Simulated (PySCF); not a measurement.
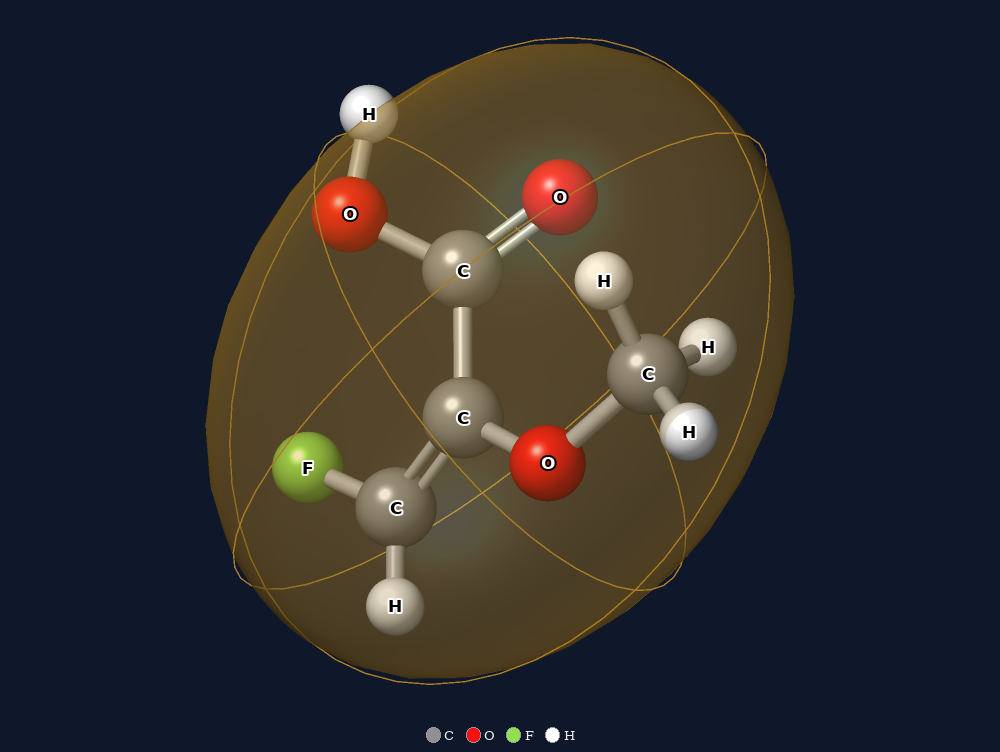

The ellipsoid shows the static dipole polarisability: its half-axes are proportional to the principal values. Geometry: a distorted geometry made from a computed GFN2-xTB structure, not a minimum. Level of theory: CAM-B3LYP/def2-SVPD (PySCF 2.14.0).

### Give the principal values, the mean and the anisotropy.

Principal values 47.0, 66.6, 83.5 bohr³; mean 65.7 bohr³ (9.73 Å³); anisotropy 31.6 bohr³, so the longest axis is 1.78 times the shortest.

Timing: the TDDFT CAM-B3LYP/def2-SVPD run behind this (13 atoms in its input) took 47 s of wall time on one thread (processor not recorded).
